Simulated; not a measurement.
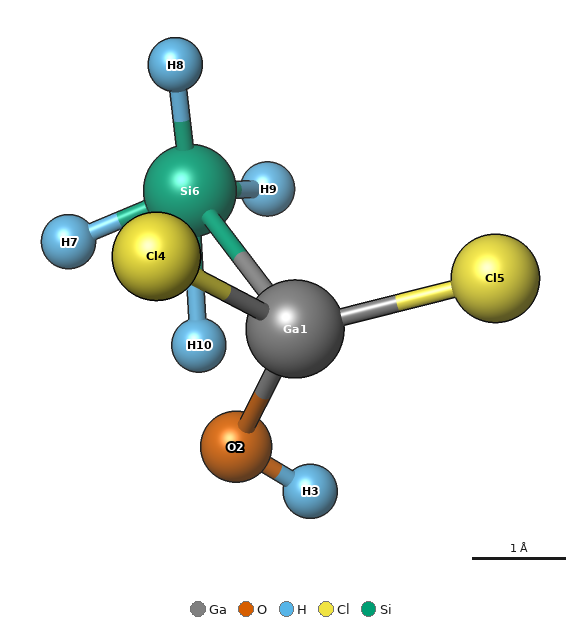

*The input geometry (ball-and-stick view, seen at a tilt; atoms are numbered from 1 in the order of the input). Sticks mark near contacts.*

**Geometry relaxation of GaSiH₅Cl₂O**

System: GaSiH₅Cl₂O.
Method: RKS BLYP-D4/def2-SVP.

The input holds or restrains some coordinates. It belongs to a series of runs on one base structure; here: pulled along the bonds that form and break, towards end B. Figures and captions count atoms from 1; the log counts them from 0 in places.

## The input
```yaml
crystal:
  periodic: [false, false, false]
  atoms:
    - { symbol: Ga, position_ang: [0.0, 0.0, 0.0] }
    - { symbol: O, position_ang: [0.0, 0.0, 2.14] }
    - { symbol: H, position_ang: [-0.9095, -0.2814, 2.4771] }
    - { symbol: Cl, position_ang: [1.9398, 0.0, -1.12] }
    - { symbol: Cl, position_ang: [-1.9398, 0.0, -1.12] }
    - { symbol: Si, position_ang: [0.5609, 2.432, 0.8293] }
    - { symbol: H, position_ang: [1.6547, 2.3775, 1.7949] }
    - { symbol: H, position_ang: [0.9581, 3.2556, -0.3089] }
    - { symbol: H, position_ang: [-0.6182, 3.0149, 1.463] }
    - { symbol: H, position_ang: [0.2836, 1.2298, 1.9837] }
basis:
  gaussian: { orbitals: def2-SVP }
hamiltonian:
  xc: blyp
  dispersion: d4
relax:
  f_tol: 0.15
  max_steps: 25
  restrain:
    - { distance: [0, 5], at: 2.33, k: 30.0 }
    - { distance: [9, 1], at: 1.01, k: 30.0 }
    - { distance: [0, 1], at: 2.99, k: 30.0 }
    - { distance: [9, 5], at: 2.66, k: 30.0 }
```

Command:
```bash
dft run input.yaml --threads 4 --pin off --max-ram 5120MiB --backend cpu --events-out ev --progress --plain --runs-dir out
```

## Log
```
The last accepted step is kept in [file] (removed where the run ends without a failure and the disk answers)
Engine: dft, aarch64-unknown-linux-gnu
Functional definition: BLYP
  parameter beta = 0.0042
  parameter a = 0.04918
  parameter b = 0.132
  parameter c = 0.2533
  parameter d = 0.349
  exchange = b88_x(beta = beta)
  correlation = lyp_c(a = a, b = b, c = c, d = d)
1374 factors; their error is unknown
mean field evaluation 1: about -87404.9422 eV, gradient 6.3e1 eV
mean field evaluation 2: about -87330.1710 eV, gradient 1.7e2 eV
mean field evaluation 4: about -87411.7233 eV, gradient 1.6e1 eV
mean field evaluation 8: about -87412.3100 eV, gradient 1.8e-1 eV
mean field evaluation 16: about -87412.2268 eV, gradient 1.3e-3 eV
mean field -87412.22675701 eV, -3212.3400831847 hartree, gradient 4.4e-5 eV, S^2 0.000000; 0 other end points of the search recorded, 0 dependent functions left out
the calculation of the forces begins
reference -87412.22713793 eV, -3212.3400971834 hartree; 46, 46 occupied and 79, 79 virtual orbitals, 1374 factors
relax step   1: F+E_penalty+E_count = -87412.84607048 eV  Δ(F+E_penalty+E_count) = +0.000e0 eV  max|allowed force component| = 3.340e0 eV/Å  E_restraint = 27.33959463 eV  max|allowed force component, restraints' pulls added| = 3.165e1 eV/Å  Δτ_max = 0.0000 Å  (29 SCF iters, accepted)
  distance Ga 0 - Si 5 = 2.6300 Å
  distance H 9 - O 1 = 1.2717 Å
  distance Ga 0 - O 1 = 2.1400 Å
  distance H 9 - Si 5 = 1.6896 Å
these checks for a lower state are left out or cut short: starts, cluster_reference, orbital_swaps, neighbouring_geometries, increment
1374 factors; their error is unknown
mean field -87413.00329641 eV, -3212.3686204815 hartree, gradient 1.6e-5 eV, S^2 0.000000; 0 other end points of the search recorded, 0 dependent functions left out
[... from here on the field's lines of each further geometry are left out, up to the last ...]
relax step   2: F+E_penalty+E_count = -87413.61404551 eV  Δ(F+E_penalty+E_count) = -7.680e-1 eV  max|allowed force component| = 3.365e0 eV/Å  E_restraint = 13.10574298 eV  max|allowed force component, restraints' pulls added| = 2.054e1 eV/Å  Δτ_max = 0.1947 Å  (34 SCF iters, accepted)
relax step   3: F+E_penalty+E_count = -87414.05778496 eV  Δ(F+E_penalty+E_count) = -4.437e-1 eV  max|allowed force component| = 3.881e0 eV/Å  E_restraint = 4.65058688 eV  max|allowed force component, restraints' pulls added| = 1.025e1 eV/Å  Δτ_max = 0.1948 Å  (36 SCF iters, accepted)
relax step   4: F+E_penalty+E_count = -87414.49754595 eV  Δ(F+E_penalty+E_count) = -4.398e-1 eV  max|allowed force component| = 3.668e0 eV/Å  E_restraint = 0.63910536 eV  max|allowed force component, restraints' pulls added| = 3.718e0 eV/Å  Δτ_max = 0.1947 Å  (31 SCF iters, accepted)
relax step   5: F+E_penalty+E_count = -87415.01008325 eV  Δ(F+E_penalty+E_count) = -5.125e-1 eV  max|allowed force component| = 2.131e0 eV/Å  E_restraint = 0.01654175 eV  max|allowed force component, restraints' pulls added| = 2.786e0 eV/Å  Δτ_max = 0.1981 Å  (34 SCF iters, accepted)
relax step   6: F+E_penalty+E_count = -87415.24232174 eV  Δ(F+E_penalty+E_count) = -2.322e-1 eV  max|allowed force component| = 7.641e-1 eV/Å  E_restraint = 0.01185041 eV  max|allowed force component, restraints' pulls added| = 4.039e-1 eV/Å  Δτ_max = 0.1950 Å  (30 SCF iters, accepted)
relax step   7: F+E_penalty+E_count = -87415.29308186 eV  Δ(F+E_penalty+E_count) = -5.076e-2 eV  max|allowed force component| = 6.998e-1 eV/Å  E_restraint = 0.01343239 eV  max|allowed force component, restraints' pulls added| = 2.720e-1 eV/Å  Δτ_max = 0.1133 Å  (30 SCF iters, accepted)
relax step   8: F+E_penalty+E_count = -87415.31883179 eV  Δ(F+E_penalty+E_count) = -2.575e-2 eV  max|allowed force component| = 1.117e0 eV/Å  E_restraint = 0.01766464 eV  max|allowed force component, restraints' pulls added| = 8.494e-1 eV/Å  Δτ_max = 0.1914 Å  (29 SCF iters, accepted)
relax step   9: F+E_penalty+E_count = -87415.31286548 eV  Δ(F+E_penalty+E_count) = +5.966e-3 eV  max|allowed force component| = 1.206e0 eV/Å  E_restraint = 0.00909656 eV  max|allowed force component, restraints' pulls added| = 1.108e0 eV/Å  Δτ_max = 0.1431 Å  (28 SCF iters, accepted)
the calculation of the forces begins
reference -87414.76066084 eV, -3212.4332024331 hartree; 46, 46 occupied and 79, 79 virtual orbitals, 1374 factors
relax step  10: F+E_penalty+E_count = -87415.33415898 eV  Δ(F+E_penalty+E_count) = -2.129e-2 eV  max|allowed force component| = 6.140e-1 eV/Å  E_restraint = 0.01299649 eV  max|allowed force component, restraints' pulls added| = 9.558e-2 eV/Å  Δτ_max = 0.2000 Å  (30 SCF iters, accepted)
  distance Ga 0 - Si 5 = 2.3493 Å
  distance H 9 - O 1 = 0.9936 Å
  distance Ga 0 - O 1 = 2.9765 Å
  distance H 9 - Si 5 = 2.6664 Å
1374 factors; their error is unknown
mean field evaluation 96: about -87414.7602 eV, gradient 1.2e-1 eV
```

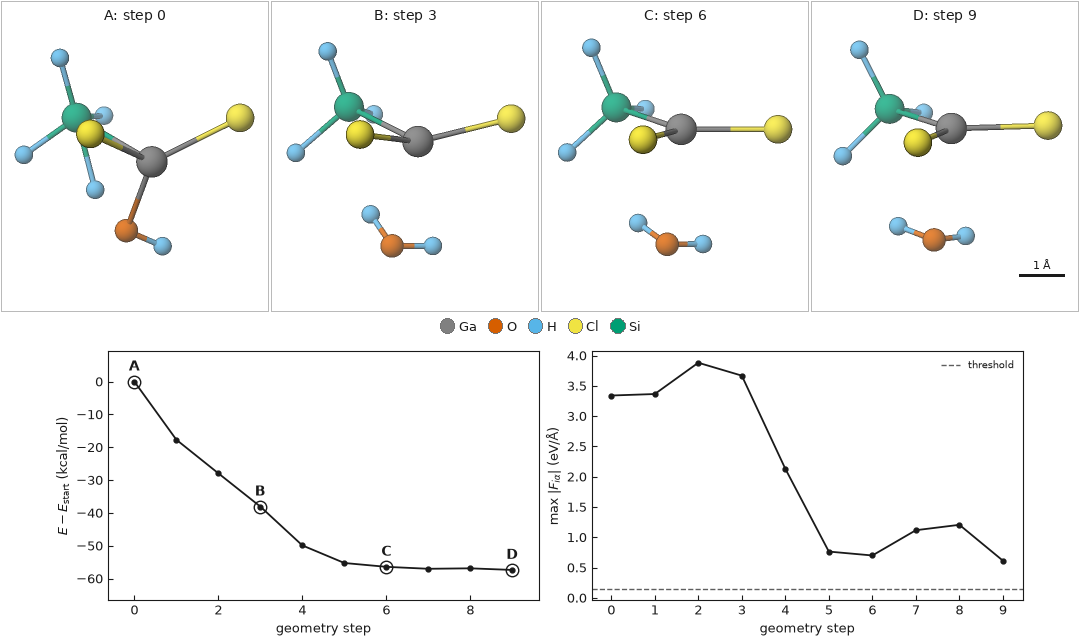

*Frames of the restrained relaxation (ball-and-stick view, seen at a tilt) above the curves, on which the letters mark them (the first geometry is step 0 here and step 1 in the log).*

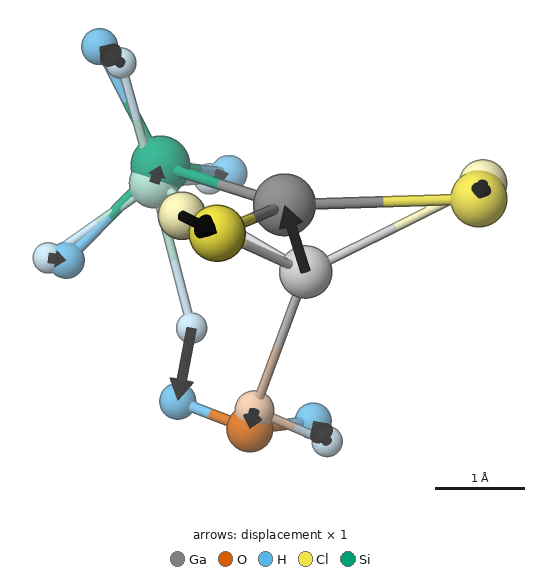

*Start (faint) and end (solid) with the displacements as black arrows, at true length (ball-and-stick view, seen at a tilt). The two geometries are laid on each other by the best rigid fit.*

The largest move after the best rigid fit is that of H10, 0.84 Å. By element the largest moves are H 0.84 Å, Ga 0.80 Å, Cl 0.65 Å, O 0.23 Å, Si 0.21 Å. Among the contacts that change: Si6–H10 1.690 → 2.666 Å, Ga1–O2 2.140 → 2.977 Å, Ga1–Si6 2.630 → 2.349 Å, O2–H10 1.272 → 0.994 Å. Bonds break: Ga1–O2 (2.14 → 2.98 Å), Si6–H10 (1.69 → 2.67 Å). Among the angles that change: Cl4–Ga1–Si6 88.5° → 123.1°, Cl5–Ga1–Si6 110.0° → 122.8°, Cl4–Ga1–Cl5 120.0° → 113.8°. After 9 geometry steps the energy has fallen by 57.4 kcal/mol. The largest force component goes from 3.3 to 0.61 eV/Å. (Atoms are counted from 1 in the order of the input.)

```
mean field -87414.76028122 eV, -3212.4331884822 hartree, gradient 1.2e-5 eV, S^2 0.000000; 1 other end points of the search recorded, 0 dependent functions left out
the calculation of the forces begins
reference -87414.76066084 eV, -3212.4332024331 hartree; 46, 46 occupied and 79, 79 virtual orbitals, 1374 factors
Total energy: -87415.33453860 eV, -3212.4542920517 hartree
Atom 0 at     0.189146     0.552840    -0.541683 Å, force    -0.087614    -0.512316    -0.000123 eV/Å
Atom 1 at     0.009287    -0.064063     2.364647 Å, force     0.153780     0.540500    -0.195915 eV/Å
Atom 2 at    -0.942466     0.115097     2.523411 Å, force     0.093805    -0.009399     0.005190 eV/Å
Atom 3 at     1.853766    -0.593329    -1.372462 Å, force    -0.015647    -0.007329     0.037795 eV/Å
Atom 4 at    -1.783599    -0.211763    -1.110847 Å, force     0.020066     0.003883     0.044533 eV/Å
Atom 5 at     0.481077     2.543428     0.671440 Å, force     0.100299     0.583122     0.187190 eV/Å
Atom 6 at     1.478946     2.270994     1.763051 Å, force     0.049557     0.056933    -0.007903 eV/Å
Atom 7 at     0.989330     3.691113    -0.153339 Å, force    -0.012537    -0.025906     0.006101 eV/Å
Atom 8 at    -0.802060     2.952666     1.331191 Å, force    -0.035857    -0.015538    -0.011531 eV/Å
Atom 9 at     0.456172     0.771418     2.663691 Å, force    -0.265852    -0.613951    -0.065337 eV/Å
Dipole moment:    -0.116951     0.582894     0.593772 e Å
```

## Trajectory as extended XYZ (Å, eV, eV/Å), 10 frames, from step=1 to step=10
```
10
Properties=species:S:1:pos:R:3:forces:R:3 step=1 energy=-87412.84607
Ga    0.0000    0.0000    0.0000    0.3203   2.2269   0.0969
O     0.0000    0.0000    2.1400   -0.3869  -0.2041  -0.2009
H    -0.9095   -0.2814    2.4771    0.8214   0.7510   0.0458
Cl    1.9398    0.0000   -1.1200   -0.1531  -0.7998   0.0691
Cl   -1.9398    0.0000   -1.1200    0.4681  -0.4699   0.4568
Si    0.5609    2.4320    0.8293   -0.4745   0.4035  -1.5846
H     1.6547    2.3775    1.7949    0.7607   0.2976   0.7488
H     0.9581    3.2556   -0.3089    0.2439   0.3223  -0.5237
H    -0.6182    3.0149    1.4630   -0.5575   0.8127   0.4888
H     0.2836    1.2298    1.9837   -1.0424  -3.3401   0.4031
10
Properties=species:S:1:pos:R:3:forces:R:3 step=2 energy=-87413.61405
Ga    0.0168    0.0885   -0.1141    0.1489   2.4215   0.6011
O     0.0097   -0.0012    2.2797    1.0310   1.0515  -0.8777
H    -0.9167   -0.2787    2.4850    0.1256   1.0401   0.1659
Cl    1.9463   -0.0067   -1.1254    0.5014  -0.9238  -0.4183
Cl   -1.9402   -0.0035   -1.1201    0.0524  -0.5580   0.1311
Si    0.5665    2.4755    0.7136   -1.0631  -1.7618   1.6844
H     1.6505    2.3815    1.7886   -0.1201   0.0317  -0.2335
H     0.9664    3.2722   -0.3323    0.8133   1.6773  -1.9803
H    -0.6165    3.0203    1.4608   -0.0608   0.3863  -0.0239
H     0.2466    1.0805    2.1032   -1.4285  -3.3648   0.9513
10
Properties=species:S:1:pos:R:3:forces:R:3 step=3 energy=-87414.05778
Ga    0.0317    0.1941   -0.2240   -0.1490   2.0662   0.8030
O     0.0270   -0.0052    2.4069    0.3817  -1.3900  -0.4123
H    -0.9198   -0.2643    2.4869    0.2063   0.9465   0.0681
Cl    1.9589   -0.0196   -1.1352    0.9138  -0.9848  -0.6797
Cl   -1.9435   -0.0114   -1.1217   -0.1489  -0.5758  -0.0395
Si    0.5611    2.4890    0.6189   -1.2727  -2.4244   3.8812
H     1.6412    2.3786    1.7773   -0.5255  -0.0216  -0.9287
H     0.9795    3.3008   -0.3640    1.1127   2.3689  -2.6588
H    -0.6132    3.0206    1.4558    0.2304   0.1629  -0.4736
H     0.2067    0.9459    2.2381   -0.7488  -0.1478   0.4404
10
Properties=species:S:1:pos:R:3:forces:R:3 step=4 energy=-87414.49755
Ga    0.0426    0.3414   -0.3181   -0.1405   0.9728   0.3689
O     0.0277   -0.0810    2.5346    0.1322  -1.6916  -0.4189
H    -0.9323   -0.2620    2.4919   -0.0410   0.4687   0.1107
Cl    1.9889   -0.0568   -1.1611    0.5141  -0.8303  -0.4764
Cl   -1.9494   -0.0319   -1.1262    0.0080  -0.4666  -0.0003
Si    0.5489    2.5026    0.5625   -0.6724  -1.2340   3.6682
H     1.6223    2.3748    1.7354   -0.5417  -0.0430  -1.0614
H     1.0044    3.3606   -0.4216    0.7202   1.6486  -1.7309
H    -0.6086    3.0266    1.4330    0.2072   0.1265  -0.6002
H     0.1852    0.8543    2.4086   -0.1862   1.0489   0.1402
10
Properties=species:S:1:pos:R:3:forces:R:3 step=5 energy=-87415.01008
Ga    0.0845    0.5094   -0.4038    0.0328  -0.1981  -0.0261
O     0.0137   -0.2057    2.5105   -0.0405   1.9894  -0.3326
H    -0.9738   -0.2597    2.5540    0.4122   0.1156   0.0388
Cl    2.0050   -0.1986   -1.2298   -0.2843  -0.2981  -0.0367
Cl   -1.9062   -0.0997   -1.1231    0.2913  -0.1830   0.0894
Si    0.5273    2.5719    0.6278   -0.0608  -0.2619   1.5023
H     1.6524    2.3560    1.6633   -0.4432   0.1180  -0.4304
H     0.9999    3.4226   -0.4413    0.2692   0.7972  -0.6103
H    -0.6700    3.1239    1.3807    0.2272   0.0515  -0.2142
H     0.1967    0.8082    2.6009   -0.4038  -2.1306   0.0198
10
Properties=species:S:1:pos:R:3:forces:R:3 step=6 energy=-87415.24232
Ga    0.1197    0.5750   -0.4374    0.0362  -0.6644  -0.0702
O    -0.0022   -0.1943    2.4356   -0.1777   0.7641  -0.3017
H    -0.9764   -0.2279    2.5832    0.2439  -0.0233  -0.0605
Cl    1.9297   -0.3690   -1.2872   -0.3040   0.0036   0.1058
Cl   -1.8218   -0.2052   -1.1118    0.1760   0.0011   0.1005
Si    0.5204    2.6014    0.6774    0.0658   0.2811   0.4441
H     1.6369    2.3818    1.6771   -0.1816   0.0416  -0.1049
H     0.9900    3.5189   -0.3807    0.1301   0.4039  -0.1790
H    -0.6715    3.1815    1.3929    0.0687  -0.0587  -0.0529
H     0.2049    0.7664    2.5898   -0.0575  -0.7489   0.1188
10
Properties=species:S:1:pos:R:3:forces:R:3 step=7 energy=-87415.29308
Ga    0.1433    0.5948   -0.4676    0.0196  -0.6885   0.0280
O    -0.0155   -0.1758    2.4019    0.0245   0.6998  -0.3192
H    -0.9894   -0.1638    2.5291    0.0890  -0.0261  -0.0424
Cl    1.8850   -0.4335   -1.3256   -0.1273   0.0113   0.0544
Cl   -1.7874   -0.2711   -1.0262    0.0110   0.0239   0.0423
Si    0.5271    2.6088    0.6756    0.0310   0.3794   0.2991
H     1.6017    2.3625    1.7069   -0.0928   0.0302  -0.0649
H     1.0161    3.5997   -0.3158    0.0966   0.2720  -0.0868
H    -0.6923    3.1412    1.3765    0.0312  -0.0415  -0.0304
H     0.2410    0.7656    2.5841   -0.0828  -0.6605   0.1199
10
Properties=species:S:1:pos:R:3:forces:R:3 step=8 energy=-87415.31883
Ga    0.1729    0.5662   -0.5383    0.0106  -0.4929   0.1347
O     0.0093   -0.0714    2.3546    0.1813   0.9945  -0.0577
H    -0.9726   -0.0357    2.3977    0.1731   0.0579   0.0393
Cl    1.8526   -0.5362   -1.3960   -0.0242  -0.0172  -0.0035
Cl   -1.7870   -0.3137   -0.9515   -0.0235   0.0162   0.0170
Si    0.5139    2.5591    0.6665    0.1997   0.9259   0.0018
H     1.5360    2.2906    1.7338    0.0200  -0.0303   0.0166
H     1.0436    3.7158   -0.1660   -0.1333  -0.2646   0.1087
H    -0.7416    3.0227    1.3496   -0.0261  -0.0727  -0.0212
H     0.3026    0.8311    2.6887   -0.3775  -1.1168  -0.2356
10
Properties=species:S:1:pos:R:3:forces:R:3 step=9 energy=-87415.31286
Ga    0.2040    0.5821   -0.5328   -0.0859  -0.6205   0.1147
O    -0.0487   -0.1191    2.3509    0.0076   1.2059  -0.0564
H    -1.0200    0.0671    2.4538    0.6647  -0.0523  -0.0616
Cl    1.8707   -0.5399   -1.3889   -0.0100  -0.0084  -0.0049
Cl   -1.7654   -0.2873   -0.9266   -0.0226   0.0267  -0.0288
Si    0.5154    2.5746    0.6702    0.0599   0.7093   0.0585
H     1.5362    2.3048    1.7407    0.0091   0.0251   0.0203
H     1.0130    3.7179   -0.1820   -0.0594  -0.1212   0.1094
H    -0.7698    2.9802    1.3374    0.0477  -0.0150  -0.0154
H     0.3942    0.7481    2.6165   -0.6112  -1.1496  -0.1358
10
Properties=species:S:1:pos:R:3:forces:R:3 step=10 energy=-87415.33416
Ga    0.1891    0.5528   -0.5417   -0.0876  -0.5123  -0.0001
O     0.0093   -0.0641    2.3646    0.1538   0.5405  -0.1959
H    -0.9425    0.1151    2.5234    0.0938  -0.0094   0.0052
Cl    1.8538   -0.5933   -1.3725   -0.0156  -0.0073   0.0378
Cl   -1.7836   -0.2118   -1.1108    0.0201   0.0039   0.0445
Si    0.4811    2.5434    0.6714    0.1003   0.5831   0.1872
H     1.4789    2.2710    1.7631    0.0496   0.0569  -0.0079
H     0.9893    3.6911   -0.1533   -0.0125  -0.0259   0.0061
H    -0.8021    2.9527    1.3312   -0.0359  -0.0155  -0.0115
H     0.4562    0.7714    2.6637   -0.2659  -0.6140  -0.0653
```

## Summary

```tsv
quantity	value
outcome	converged under the restraints of the input
total energy	−87415.3345 eV
mean-field energy	−87414.7607 eV
largest force (length of the vector) at the end, held atoms and coordinates included	0.672 eV/Å
hardware	4 threads of Arm Neoverse V1, 24 GiB of memory available, shared host
wall time	21 s (CPU time 75 s)
peak memory	0.2 GiB
```
